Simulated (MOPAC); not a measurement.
# C2H2ClFHfO (SMILES C#[C][Hf]([OH])([F])[Cl]) at PM6

Aim: the electrostatic solvation energy at fixed shape (COSMO, water) of C2H2ClFHfO at PM6, from 2 runs. 

The results are computed with MOPAC 23.2.5.

### 1 The molecule

C2H2ClFHfO has 8 atoms, charge 0, and is taken as a singlet. As SMILES, `C#[C][Hf]([OH])([F])[Cl]`. The shape comes from GFN2-xTB, which is rough for such elements, and wasn't checked as a minimum.

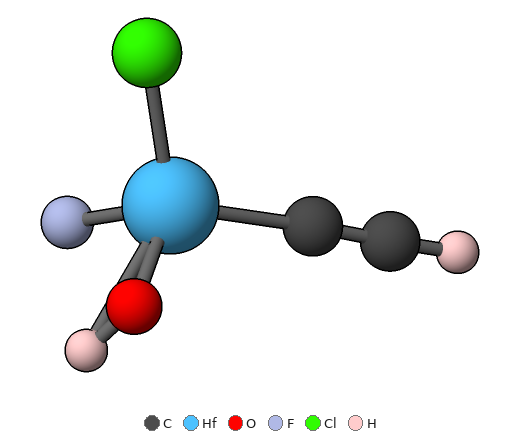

The structure, seen from a chosen angle (carbon dark grey, hafnium blue, oxygen red, fluorine light blue, chlorine green, hydrogen pink).

### 2 Energy and gradient at PM6

Input file calc.mop:

```
PM6 1SCF BONDS GRADIENTS DISP AUX(PRECISION=6) THREADS=1
C2H2ClFHfO, PM6

C      1.542930 1    -1.850460 1    -0.923290 1
C      0.946800 1    -0.918510 1    -0.435900 1
Hf    -0.209210 1     0.745290 1     0.369550 1
O     -1.830430 1     0.229290 1     1.144500 1
F     -0.963500 1     1.820120 1    -0.985350 1
Cl     1.029870 1     2.201340 1     1.581900 1
H      2.090710 1    -2.643090 1    -1.357320 1
H     -2.607170 1     0.416020 1     0.605900 1
```

Started as:

```sh
mopac calc.mop
```

calc.out:

```text
MOPAC v23.2.5
PM6 CALCULATION RESULTS

 *  PM6        - The PM6 Hamiltonian to be used
 *  1SCF       - DO 1 SCF AND THEN STOP
 *  THREADS=1  - MULTI-THREADING NOT USED
 *  AUX        - OUTPUT AUXILIARY INFORMATION
 *  GRADIENTS  - ALL GRADIENTS TO BE PRINTED
 *  DISP       - PRINT DISPERSION AND HYDROGEN BOND ENERGIES
 *  BONDS      - FINAL BOND-ORDER MATRIX TO BE PRINTED
PM6 1SCF BONDS GRADIENTS DISP AUX(PRECISION=6) THREADS=1
 C2H2ClFHfO, PM6

   ATOM   CHEMICAL          X               Y               Z
  NUMBER   SYMBOL      (ANGSTROMS)     (ANGSTROMS)     (ANGSTROMS)

     1       C          1.54293000  *  -1.85046000  *  -0.92329000  *
     2       C          0.94680000  *  -0.91851000  *  -0.43590000  *
     3      Hf         -0.20921000  *   0.74529000  *   0.36955000  *
[... 4 lines of this table left out ...]
     8       H         -2.60717000  *   0.41602000  *   0.60590000  *

          CARTESIAN COORDINATES

    NO.       ATOM           X           Y           Z

     1         C          1.5429     -1.8505     -0.9233
     2         C          0.9468     -0.9185     -0.4359
     3        Hf         -0.2092      0.7453      0.3696
[... 4 lines of this table left out ...]
     8         H         -2.6072      0.4160      0.6059

           Empirical Formula: C2 H2 O Hf F Cl  =     8 atoms

[... 15 lines left out ...]
          TOTAL ENERGY            =     -31367.22423 KCAL/MOL = ELECTRONIC ENERGY + CORE-CORE REPULSION
[... 3 lines left out ...]
                              SUM =       -177.00509 KCAL/MOL = FINAL HEAT OF FORMATION
[... 3 lines left out ...]
     *    FINAL HEAT OF FORMATION     =   -165.00509 KCAL/MOL
[... 4 lines left out ...]
          ELECTRONIC ENERGY       =      -3436.79253 EV
[... 33 lines left out ...]
       FINAL  POINT  AND  DERIVATIVES
[... 63 lines left out ...]
 DIPOLE           X         Y         Z       TOTAL
[... 4 lines left out ...]
          ATOMIC ORBITAL ELECTRON POPULATIONS

     Atom    s        px        py        pz      x^2-y^2     xz        z^2       yz        xy
    1  C   1.17858   1.02234   1.02826   1.00285
    2  C   1.18662   0.91597   0.98444   0.91940
    3 Hf   0.80329   0.25794   0.26519   0.18173   0.50095   0.49563   0.44487   0.49920   0.58666
    4  O   1.62318   1.42570   1.65486   1.57401
    5  F   1.92214   1.78382   1.75614   1.71760
    6 Cl   1.94791   1.56997   1.61022   1.68354   0.00052   0.00032   0.00035   0.00040   0.00032
    7  H   0.81654
    8  H   0.63856

          BONDING CONTRIBUTION OF EACH M.O.

  0.3247  1.5227  1.5916  0.6111  1.7106  1.7834  1.0273  0.8209  1.0038  1.1083
  1.0670  1.3935  1.1528  1.5677  0.7874  1.9987  1.7816 -1.8031 -1.4556 -1.6148
 -1.4985 -1.6283 -1.6683 -1.8055 -1.7643 -1.7002 -1.9567 -1.9203 -0.7144 -0.6696
 -1.0447 -0.0003 -0.0002 -0.0018 -0.0036 -0.0029

            (VALENCIES)   BOND ORDERS

     1  C     (3.954)     2  C 2.727     7  H 0.948     3 Hf 0.212     6 Cl 0.030     4  O 0.022     5  F 0.016

     2  C     (3.863)     1  C 2.727     3 Hf 1.057     4  O 0.031     6 Cl 0.026     5  F 0.016

     3 Hf     (5.856)     6 Cl 1.687     4  O 1.555     5  F 1.256     2  C 1.057     1  C 0.212     8  H 0.078
                          7  H 0.011

     4  O     (2.495)     3 Hf 1.555     8  H 0.777     6 Cl 0.077     5  F 0.034     2  C 0.031     1  C 0.022

     5  F     (1.376)     3 Hf 1.256     6 Cl 0.047     4  O 0.034     1  C 0.016     2  C 0.016
[... 5 lines of this table left out ...]
     8  H     (0.869)     4  O 0.777     3 Hf 0.078

 *                    *
 * JOB ENDED NORMALLY *
 *                    *

 TOTAL JOB TIME:             0.03 SECONDS

 == MOPAC DONE ==
```

Wall time 0.04 s (1 thread of Arm Neoverse N1, shared host).

### 3 A single-point energy at PM6 (COSMO water)

Input file mopac_ase.py:

```python
from ase.calculators.mopac import MOPAC
from ase import Atoms

molecule = Atoms(
    ['C', 'C', 'Hf', 'O', 'F', 'Cl', 'H', 'H'],
    positions=[
        [1.542930, -1.850460, -0.923290],
        [0.946800, -0.918510, -0.435900],
        [-0.209210, 0.745290, 0.369550],
        [-1.830430, 0.229290, 1.144500],
        [-0.963500, 1.820120, -0.985350],
        [1.029870, 2.201340, 1.581900],
        [2.090710, -2.643090, -1.357320],
        [-2.607170, 0.416020, 0.605900],
    ],
)
pm = MOPAC(label="job", method="PM6", task="1SCF GRADIENTS EPS=78.4 SHIFT=-5 ITRY=50 PRECISE THREADS=1 AUX(PRECISION=6)")
molecule.calc = pm
energy = molecule.get_potential_energy()
print(f"heat of formation: {energy:.6f} eV")
print("dipole (e A):", molecule.get_dipole_moment().round(4))
homo, lumo = pm.get_homo_lumo_levels()
print(f"HOMO {homo:.3f} eV, LUMO {lumo:.3f} eV, gap {lumo - homo:.3f} eV")
```

Started as:

```sh
export ASE_MOPAC_COMMAND="mopac PREFIX.mop > /dev/null 2>&1"
python mopac_ase.py
```

Standard output:

```text
heat of formation: -7.420933 eV
dipole (e A): [-0.1274  0.127   0.2794]
HOMO -10.745 eV, LUMO -2.383 eV, gap 8.363 eV
```

The calculator wrote job.mop:

```
PM6 1SCF GRADIENTS EPS=78.4 SHIFT=-5 ITRY=50 PRECISE THREADS=1 AUX(PRECISION=6) DISP RELSCF=0.0001 
Title: ASE calculation

 C  1.54293 1 -1.85046 1 -0.92329 1
 C  0.9468 1 -0.91851 1 -0.4359 1
 Hf -0.20921 1 0.74529 1 0.36955 1
 O  -1.83043 1 0.22929 1 1.1445 1
 F  -0.9635 1 1.82012 1 -0.98535 1
 Cl 1.02987 1 2.20134 1 1.5819 1
 H  2.09071 1 -2.64309 1 -1.35732 1
 H  -2.60717 1 0.41602 1 0.6059 1
```

Run time: 0.3 s. Hardware: 1 thread of Arm Neoverse N1, shared host.

### 4 Outcome

Level: PM6.

| quantity | value |
| --- | --- |
| gas phase: total energy | -49.98685 Eh |
| gas phase: dipole moment | 1.20 D |
| gas phase: HOMO energy | -10.55 eV |
| gas phase: LUMO energy | -2.18 eV |
| gas phase: HOMO–LUMO gap | 8.37 eV |
| gas phase: heat of formation | -165.0 kcal/mol |
| gas phase: largest force on an atom | 4.865 eV/Å |
| COSMO, water: total energy | -49.99662 Eh |
| COSMO, water: dipole moment | 1.60 D |
| COSMO, water: HOMO energy | -10.74 eV |
| COSMO, water: LUMO energy | -2.38 eV |
| COSMO, water: HOMO–LUMO gap | 8.36 eV |
| COSMO, water: heat of formation | -171.1 kcal/mol |
| COSMO, water: largest force on an atom | 4.948 eV/Å |
| energy change from gas to solvent at fixed shape | -0.266 eV |

The solvent model (COSMO, water) lowers the energy by 0.27 eV (−6.1 kcal/mol) at the same shape. It holds the electrostatic part alone, without cavity or dispersion terms. The largest force (COSMO, water) is 4.95 eV/Å: the shape isn't a stationary point for this species at this level. The largest force (gas phase) is 4.86 eV/Å: the shape isn't a stationary point for this species at this level.
